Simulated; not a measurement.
Single-point calculation of WS₃

WS₃ (P6₃/mmc, 8 atoms in the cell), computed with DFT PBE, scalar-relativistic, plane waves, PAW, spin-polarised.

The structure was made by swapping elements on the sites of another compound; it need not be a known phase. It belongs to a series of runs on one base structure; here: Na3As type (P6_3/mmc, No. 194). Figures and captions count atoms from 1; the log counts them from 0 in places.

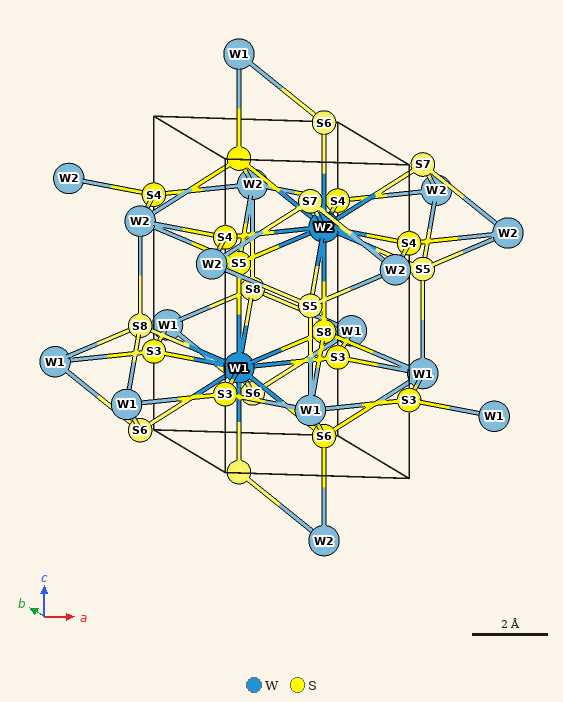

Fig. 1: The structure as given in the input (ball-and-stick view of the cell of the calculation, seen slightly off an axis; neighbours outside the cell are drawn fainter; atoms are numbered from 1 in the order of the input).

### Input
```yaml
crystal:
  lattice:
    - [4.9470055663, 0.0, 0.0]
    - [-2.4735027831, 4.2842324931, 0.0]
    - [0.0, 0.0, 8.6425408763]
  atoms:
    - { symbol: W, position: [0.3333333333, 0.6666666667, 0.25] }
    - { symbol: W, position: [0.6666666667, 0.3333333333, 0.75] }
    - { symbol: S, position: [0.0, 0.0, 0.25] }
    - { symbol: S, position: [0.0, 0.0, 0.75] }
    - { symbol: S, position: [0.3333333333, 0.6666666667, 0.5833] }
    - { symbol: S, position: [0.6666666667, 0.3333333333, 0.0833] }
    - { symbol: S, position: [0.3333333333, 0.6666666667, 0.9167] }
    - { symbol: S, position: [0.6666666667, 0.3333333333, 0.4167] }
basis:
  ecutwfc: 420
kpoints:
  mp_grid: { grid: [6, 6, 2] }
hamiltonian:
  xc: pbe
scf:
  occupations: { method: gaussian, width: 0.1 }
  lower_state_search: "off"
output:
  forces: true
  stress: true
  eigenvalues: true
  populations: true
magnetization:
  spin_polarized: true
```

Run on 1 thread of Arm Neoverse V2, 128 GiB of memory available, shared host.

Run as:
```bash
dft run input.yaml --threads 1 --pin off --max-ram 2560MiB --backend cpu --events-out ev --progress --plain --runs-dir out
```

### What the program printed
```
band count auto-derived: 44 (N_el = 64.0; filled up to band 32; 40 by the electrons, moments and atoms)
Engine: dft, aarch64-unknown-linux-gnu
Pseudopotentials: kind: paw
Pseudopotential: W, paw, valence charge 14, recommended cutoff 420 eV (normal), W.paw
Pseudopotential: S, paw, valence charge 6, recommended cutoff 420 eV (normal), S.paw
Functional definition: PBE
  parameter kappa = 0.804
  parameter beta = 0.06672455060314922
  exchange = pbe_x(kappa = kappa, mu = beta*pi^2/3)
  correlation = pbe_c(beta = beta)
Crystal: 8 atoms, lattice volume = 183.171 Å³
Basis set: ecut = 420 eV, 3611 PW (Γ), exchange–correlation on 72×72×120 points (8 copies of the dense FFT grid, shifted against one another)
Bands: 44, of which v1, the nominal top of the filled ones, is band 32 counted from 1 (31 counted from 0)
Symmetry: 24 space group operations
Space group: P63/mmc (ITA 194), of the structure as read, at distance tolerance 5.7e-5 Å
k-points: 14 of 72
Non-local potential: W, projectors of the file, l = 0: 3, l = 1: 2, l = 2: 2, l = 3: 1
Non-local potential: S, projectors of the file, l = 0: 2, l = 1: 2, l = 2: 2
PAW form: soft (Blöchl's): semilocal exchange-correlation on the pseudo side does not see the compensation charge
PAW one-centre angular grid: W, 590 points (default); XC on 64 Gauss nodes
PAW one-centre angular grid: S, 110 points (default); XC on 64 Gauss nodes
Initial density: superposition of atomic densities (chi_scale 0.1, normalization cell, long waves kept (reshape's long-wave potential 0.00 eV rms))
Initial wavefunctions: pseudopotential atomic-orbital guess
Functional: x = pbe(κ = 0.804, μ = 0.2195149727645171), c = pbe(β = 0.06672455060314922)
SCF iter   1: F=—  HF=-26175.509337 eV  |F-HF|=—  |Δ(HF+E_count)|=         —  Δρ=3.35e-2 (↑3.35e-2 ↓3.35e-2)  dr2=2.16e1  dr2_m=0.00e0  M=0.000 μB ∫|m|=0.000 μB  β_m=0.30  ethr=3.10e-3  ⟨swp⟩=6.3  Hψ=2612  notcnv=0
preconditioner: auto → Resta (q_TF=auto, 2.290 Å⁻¹)  ε∞=8.6  [insulator: Δε(μ)=0.169 eV  Ē_g=6.875 eV  σ=0.100 eV  W_gap=0.77  n_scr=36 (ndim 8)  ℏωp=19.0 eV  f_vac=0.000  D(μ)=1.37/eV (n_scr^D=2)  ε∞_Penn≈8.6]
spin=Collinear: Resta preconditioning applied to the charge; magnetization (m = ρ↑ − ρ↓) channel mixes plain (no charge-response kernel on spin).
SCF iter   2: F=—  HF=-26174.112921 eV  |F-HF|=—  |Δ(HF+E_count)|=    1.40e0  Δρ=2.08e-2 (↑2.08e-2 ↓2.08e-2)  dr2=7.20e0  dr2_m=0.00e0  M=0.000 μB ∫|m|=0.000 μB  β_m=0.25  ethr=3.10e-3  ⟨swp⟩=3.1  Hψ=1224  notcnv=0  defer=41
preconditioner: auto → Kerker (q_TF=auto, 2.290 Å⁻¹)  [metal: Δε(μ)=0.031 eV  Ē_g=6.267 eV  σ=0.100 eV  W_gap=0.17  n_scr=36 (ndim 8)  ℏωp=19.0 eV  f_vac=0.001  D(μ)=8.62/eV (n_scr^D=68)]
spin=Collinear: Kerker preconditioning applied to the charge; magnetization (m = ρ↑ − ρ↓) channel mixes plain (no charge-response kernel on spin).
SCF iter   3: F=—  HF=-26163.512508 eV  |F-HF|=—  |Δ(HF+E_count)|=    1.06e1  Δρ=6.64e-2 (↑6.64e-2 ↓5.29e-2)  dr2=4.13e0  dr2_m=5.61e0  M=12.577 μB ∫|m|=12.581 μB  ethr=3.10e-3  ⟨swp⟩=2.0  Hψ=794  notcnv=0  defer=41
Mixer restart at iter 3: flushing history
SCF iter   4: F=—  HF=-26171.311114 eV  |F-HF|=—  |Δ(HF+E_count)|=         —  Δρ=2.99e-2 (↑2.99e-2 ↓2.90e-2)  dr2=5.09e-1  dr2_m=1.34e0  M=5.554 μB ∫|m|=5.682 μB  β_m=0.25  ethr=3.10e-3  ⟨swp⟩=4.6  Hψ=2958  notcnv=0  defer=9
SCF iter   5: F=—  HF=-26171.897875 eV  |F-HF|=—  |Δ(HF+E_count)|=   5.87e-1  Δρ=2.92e-2 (↑2.92e-2 ↓2.66e-2)  dr2=2.04e-1  dr2_m=1.25e0  M=4.199 μB ∫|m|=4.426 μB  β_m=0.62  ethr=7.95e-4  ⟨swp⟩=1.3  Hψ=1415  notcnv=0  defer=106
SCF iter   6: F=—  HF=-26172.986789 eV  |F-HF|=—  |Δ(HF+E_count)|=    1.09e0  Δρ=1.76e-2 (↑1.76e-2 ↓1.59e-2)  dr2=5.84e-2  dr2_m=4.54e-1  M=2.908 μB ∫|m|=3.261 μB  β_m=0.81  ethr=3.19e-4  ⟨swp⟩=2.5  Hψ=1861  notcnv=0  defer=106
SCF iter   7: F=—  HF=-26173.567399 eV  |F-HF|=—  |Δ(HF+E_count)|=   5.81e-1  Δρ=3.87e-3 (↑3.61e-3 ↓3.87e-3)  dr2=1.86e-2  dr2_m=2.08e-2  M=1.349 μB ∫|m|=2.948 μB  β_m=0.88  ethr=9.12e-5  ⟨swp⟩=2.0  Hψ=2227  notcnv=0  defer=108
SCF iter   8: F=—  HF=-26173.609664 eV  |F-HF|=—  |Δ(HF+E_count)|=   4.23e-2  Δρ=1.94e-3 (↑1.33e-3 ↓1.94e-3)  dr2=1.28e-3  dr2_m=4.35e-3  M=0.730 μB ∫|m|=2.877 μB  β_m=0.94  ethr=2.91e-5  ⟨swp⟩=2.1  Hψ=2078  notcnv=0  defer=84
SCF iter   9: F=—  HF=-26173.622031 eV  |F-HF|=—  |Δ(HF+E_count)|=   1.24e-2  Δρ=8.59e-4 (↑8.59e-4 ↓6.35e-4)  dr2=1.50e-4  dr2_m=9.21e-4  M=0.466 μB ∫|m|=2.903 μB  β_m=0.97  ethr=2.00e-6  ⟨swp⟩=2.8  Hψ=2390  notcnv=0  defer=80
SCF iter  10: F=—  HF=-26173.624524 eV  |F-HF|=—  |Δ(HF+E_count)|=   2.49e-3  Δρ=3.39e-4 (↑2.85e-4 ↓3.39e-4)  dr2=7.39e-5  dr2_m=1.53e-4  M=0.379 μB ∫|m|=2.912 μB  β_m=0.98  ethr=2.35e-7  ⟨swp⟩=3.1  Hψ=2718  notcnv=0  defer=67
SCF iter  11: F=—  HF=-26173.624905 eV  |F-HF|=—  |Δ(HF+E_count)|=   3.81e-4  Δρ=1.77e-4 (↑1.77e-4 ↓1.18e-4)  dr2=3.03e-4  dr2_m=1.06e-5  M=0.342 μB ∫|m|=2.911 μB  β_m=0.84  ethr=1.15e-7  ⟨swp⟩=2.8  Hψ=2359  notcnv=0  defer=67
SCF iter  12: F=—  HF=-26173.624889 eV  |F-HF|=—  |Δ(HF+E_count)|=   1.67e-5  Δρ=5.97e-5 (↑3.97e-5 ↓5.97e-5)  dr2=9.02e-6  dr2_m=3.18e-6  M=0.331 μB ∫|m|=2.907 μB  β_m=0.92  ethr=1.15e-7  ⟨swp⟩=2.0  Hψ=1830  notcnv=0  defer=59
SCF iter  13: F=—  HF=-26173.624911 eV  |F-HF|=—  |Δ(HF+E_count)|=   2.22e-5  Δρ=5.31e-5 (↑5.31e-5 ↓1.97e-5)  dr2=5.86e-6  dr2_m=2.10e-6  M=0.334 μB ∫|m|=2.895 μB  β_m=0.96  ethr=1.41e-8  ⟨swp⟩=2.0  Hψ=1840  notcnv=0  defer=59
SCF iter  14: F=—  HF=-26173.624914 eV  |F-HF|=—  |Δ(HF+E_count)|=   3.52e-6  Δρ=3.80e-5 (↑2.02e-5 ↓3.80e-5)  dr2=3.09e-6  dr2_m=1.21e-6  M=0.335 μB ∫|m|=2.888 μB  β_m=0.98  ethr=9.16e-9  ⟨swp⟩=1.7  Hψ=1486  notcnv=0  defer=59
SCF iter  15: F=—  HF=-26173.624918 eV  |F-HF|=—  |Δ(HF+E_count)|=   3.70e-6  Δρ=2.44e-5 (↑2.44e-5 ↓2.11e-5)  dr2=3.86e-7  dr2_m=7.43e-7  M=0.332 μB ∫|m|=2.878 μB  β_m=0.99  ethr=4.83e-9  ⟨swp⟩=2.1  Hψ=1982  notcnv=0  defer=59
SCF iter  16: F=—  HF=-26173.624921 eV  |F-HF|=—  |Δ(HF+E_count)|=   3.46e-6  Δρ=1.41e-5 (↑1.41e-5 ↓1.10e-5)  dr2=2.15e-7  dr2_m=2.39e-7  M=0.332 μB ∫|m|=2.865 μB  β_m=0.99  ethr=6.04e-10  ⟨swp⟩=2.9  Hψ=2313  notcnv=0  defer=59
iter 17 did not close the SCF: its close was put off for a magnetic moment that had not settled (scf_convergence_deferred on its scf_iter line)
SCF iter  17: F=-26173.624923 eV  HF=-26173.624923 eV  |F-HF|=5.32e-8  |Δ(HF+E_count)|=   1.34e-6  Δρ=5.41e-6 (↑3.65e-6 ↓5.41e-6)  dr2=3.90e-8  dr2_m=3.01e-8  M=0.333 μB ∫|m|=2.854 μB  β_m=1.00  ethr=1.56e-10  ⟨swp⟩=7.5  Hψ=5750  notcnv=0
iter 18 did not close the SCF: its close was put off for a magnetic moment that had not settled (scf_convergence_deferred on its scf_iter line)
SCF iter  18: F=-26173.624923 eV  HF=-26173.624923 eV  |F-HF|=8.13e-9  |Δ(HF+E_count)|=   1.94e-7  Δρ=1.15e-6 (↑1.12e-6 ↓1.15e-6)  dr2=8.94e-9  dr2_m=1.37e-9  M=0.333 μB ∫|m|=2.850 μB  β_m=1.00  ethr=6.09e-11  ⟨swp⟩=1.9  Hψ=4157  notcnv=0
SCF iter  19: F=-26173.624923 eV  HF=-26173.624923 eV  |F-HF|=7.06e-10  |Δ(HF+E_count)|=   1.51e-8  Δρ=2.96e-7 (↑2.92e-7 ↓2.96e-7)  dr2=8.84e-10  dr2_m=4.76e-11  M=0.333 μB ∫|m|=2.849 μB  ethr=1.40e-11  ⟨swp⟩=1.6  Hψ=3229  notcnv=0
SCF 1 converged in 19 iterations: F = -26173.624923 eV  dr2 = 8.84e-10
  greatest PAW one-centre occupation: 1.000 electrons in one spin orbital (limit 2), on the W atom at site 1 (counted from 0), in its partial waves of l = 0
```

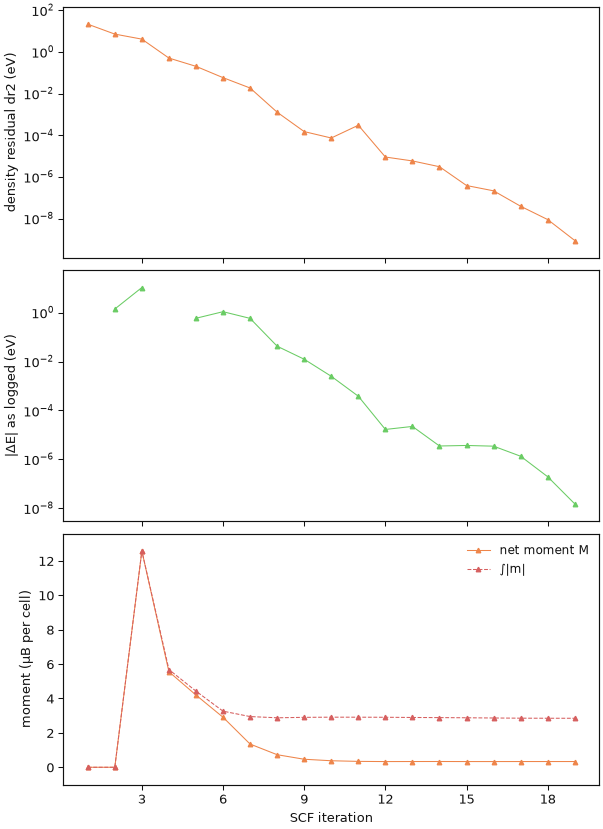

Fig. 2: Convergence of the self-consistent field: density residual dr2, size of the energy change and magnetic moment against the SCF iteration. The residual comes down, with one marked jump up, by a factor of about 4, at step 11. The net moment goes from 0.0 to 0.3 μB per cell, with excursions between 0.0 and 12.6 on the way.

```
SCF converged after 19 iterations
Magnetization: 0.3331 μB (32.1666 up, 31.8334 down)
Absolute magnetization: 2.8472 μB (∫|ρ↑−ρ↓|, with the PAW one-centre terms)
Spin contamination: 0.4508 ħ² per cell (⟨S²⟩ above its minimum at these occupations)
Per-site moments (μB) at R_I (Å): [(0.6363706588893044, 1.178163935599588), (0.6363706588893042, 1.1781639355995879), (-0.15250758947021725, 1.178163935599588), (-0.15250758947021714, 1.1781639355995879), (-0.20456095178143832, 1.188230535554201), (-0.2045609517814382, 1.1882305355542009), (-0.20456095178143824, 1.188230535554201), (-0.20456095178143835, 1.1882305355542009)]
Free energy (F): -26173.624923 eV
Harris-Foulkes:  -26173.624923 eV  (|F-HF|=7.06e-10)
Internal energy: -26173.592160 eV  (E = F + TS)
E sigma→0 (E₀):  -26173.608542 eV
Entropy (-TS):   -0.032763 eV (-4.095 meV/atom)
Fermi energy:    7.052663 eV
--- Per-component energies (eV) ---
  E_band       = -562.427118
  E_kinetic    = 1482.050697
  E_local      = -3061.082892  (includes V_loc(G=0)·N_el)
  E_nonlocal   = 175.767549
  E_hartree    = 1042.579254
  E_xc         = -1089.185492
  E_vxc        = -966.031983  (∫ρ·V_xc dr)
  E_paw        = -20724.463486  (= ΣΔE_a)
  E_vpaw       = -278.289340  (= ΣTr[D̂ρ^β])
  E_aug_tail   = -0.000103  (compensation charges beyond the density's cutoff)
  E_ewald      = -3999.257688
  E_smearing   = -0.032763  (= −TS)
  E_closure    = -0.000000  (closes the sum)
  Σ components = -26173.624923   (vs F -26173.624923, Δ=0.00e0)
--- Forces (eV/Å), atoms counted from 1 ---
  atom   1  W      0.00000000     0.00000000    -0.00000000
  atom   2  W     -0.00000000    -0.00000000     0.00000000
  atom   3  S     -0.00000000    -0.00000000    -0.00000000
  atom   4  S      0.00000000     0.00000000     0.00000000
  atom   5  S     -0.00000000    -0.00000000    -0.26495197
  atom   6  S      0.00000000     0.00000000    -0.26495197
  atom   7  S     -0.00000000    -0.00000000     0.26495197
  atom   8  S      0.00000000     0.00000000     0.26495197
  max |Σ_I F_I| component: 8.10e-18 eV/Å
--- Stress (GPa, compression-positive) ---
      -24.081476      -0.000000      -0.000000
       -0.000000     -24.081476       0.000000
       -0.000000       0.000000     -20.149800
  P = ⅓ Tr σ = -22.7709 GPa (-227.709 kbar)
--- Band table (eV; the first three rows and the last of 28) ---
  k-point 0 ↑: bands = ["-68.5486", "-68.5486", "-32.6618", "-32.6618", "-32.6617", "-32.6617", "-32.6610", "-32.6603", "-6.6136", "-5.7892", "-5.2106", "-4.3305", "-3.9540", "-3.7500", "2.7633", "2.7633", "2.7769", "2.8008", "2.8008", "2.8843", "4.0118", "4.0118", "4.7803", "4.7803", "4.9396", "5.3351", "6.1229", "6.1229", "6.4840", "6.4840", "6.4943", "6.4943", "6.5140", "7.0766", "7.1376", "7.5393", "7.5393", "8.2203", "8.4552", "8.4552", "8.6141", "8.6170", "8.6170", "10.0727"]
  k-point 1 ↑: bands = ["-68.5486", "-68.5486", "-32.6617", "-32.6617", "-32.6617", "-32.6617", "-32.6606", "-32.6606", "-6.3163", "-6.3163", "-4.6361", "-4.6361", "-3.8938", "-3.8938", "2.7646", "2.7646", "2.7646", "2.7646", "3.4559", "3.4559", "4.3734", "4.3734", "4.3734", "4.3734", "4.4358", "4.4358", "5.8620", "5.8620", "6.3804", "6.3804", "6.3804", "6.3804", "6.8884", "6.8884", "6.8884", "6.8884", "8.1097", "8.1097", "8.5891", "8.5891", "8.5891", "8.5891", "10.6813", "10.6813"]
  k-point 2 ↑: bands = ["-68.5486", "-68.5486", "-32.6621", "-32.6620", "-32.6618", "-32.6617", "-32.6610", "-32.6603", "-6.4712", "-5.6905", "-5.1311", "-4.4405", "-4.1509", "-3.8463", "2.2513", "2.4777", "2.6766", "3.0327", "3.1335", "3.6875", "3.8614", "3.8929", "4.7738", "4.8187", "4.8398", "5.0987", "5.4253", "5.8027", "6.0349", "6.2389", "6.7435", "6.7587", "7.0176", "7.2237", "7.2820", "7.6467", "7.8423", "8.1373", "8.2623", "8.4642", "8.5913", "8.6032", "9.5146", "10.2690"]
  k-point 13 ↓: bands = ["-68.2277", "-68.2277", "-32.2419", "-32.2419", "-32.2230", "-32.2230", "-32.2228", "-32.2228", "-5.5886", "-5.5886", "-5.1768", "-5.1768", "-4.8323", "-4.8323", "1.8750", "1.8750", "2.7402", "2.7402", "2.9178", "2.9178", "4.4633", "4.4633", "4.6607", "4.6607", "5.0930", "5.0930", "5.8351", "5.8351", "6.2086", "6.2086", "6.8856", "6.8856", "7.5855", "7.5855", "7.7635", "7.7635", "8.0078", "8.0078", "8.1094", "8.1094", "9.2600", "9.2600", "10.8534", "10.8534"]
--- Löwdin populations: 8 sites ---
  site symbol       q [e]    m [muB]
     0      W     13.1390     0.8232
     1      W     13.1390     0.8232
     2      S      6.2225    -0.1820
     3      S      6.2225    -0.1820
     4      S      6.2114    -0.2432
     5      S      6.2114    -0.2432
     6      S      6.2114    -0.2432
     7      S      6.2114    -0.2432
  spilling = 0.006744 (of n_electrons = 64.000000)
```

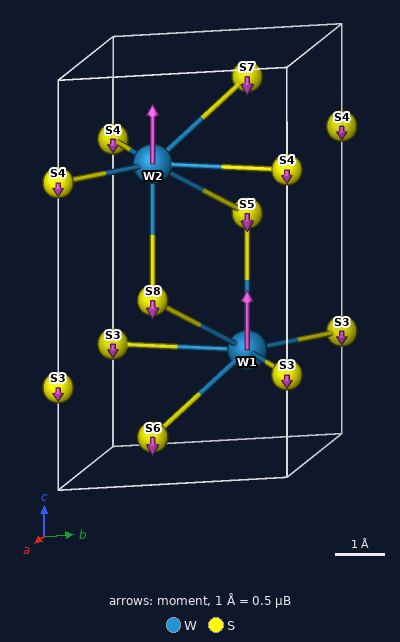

Fig. 3: Magnetic moments of the sites as pink arrows (ball-and-stick view of the cell of the calculation, seen slightly off an axis; atoms are numbered from 1 in the order of the input); small moments hardly show. The run is collinear, so the axis drawn is arbitrary. Site moments: W1, W2 (0.64 μB); S5, S6, S7, S8 (−0.20 μB); S3, S4 (−0.15 μB). They are counted near the atoms and needn't add up to the moment of the cell.

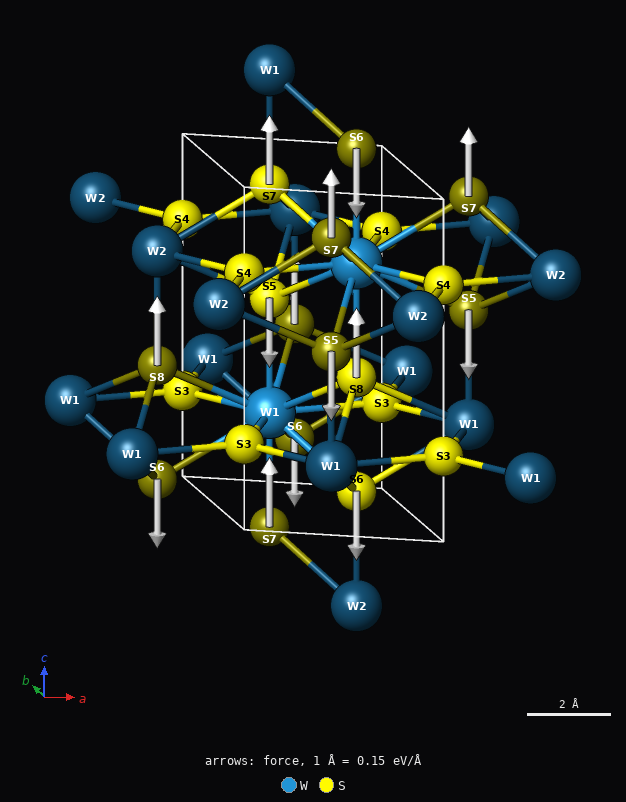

Fig. 4: Forces on the atoms as white arrows (ball-and-stick view of the cell of the calculation, seen slightly off an axis; neighbours outside the cell are drawn fainter; atoms are numbered from 1 in the order of the input). The largest act on S5, S6, S7, S8 (0.26 eV/Å). The geometry is not a stationary point of this energy.

### Results in brief

| quantity | value |
| --- | --- |
| outcome | converged |
| space group (tolerance 0.01 Å) | P6₃/mmc (194) |
| electrons treated | 64 |
| free energy | −26173.6249 eV |
| Fermi energy | 7.053 eV |
| gap on the k-point mesh | none (metallic) |
| net moment of the cell | 0.33 μB |
| integrated absolute moment | 2.85 μB |
| pressure | −22.77 GPa |
| largest force (length of the vector) | 0.265 eV/Å |
| wall time | 28 s |
| peak memory | 0.52 GiB |

### Notes

The program warns: spin is on but no starting moments are given. Spin–orbit coupling is left out, which matters for W. The cell is under a tension of 23 GPa at this level, so it is not at its equilibrium volume.
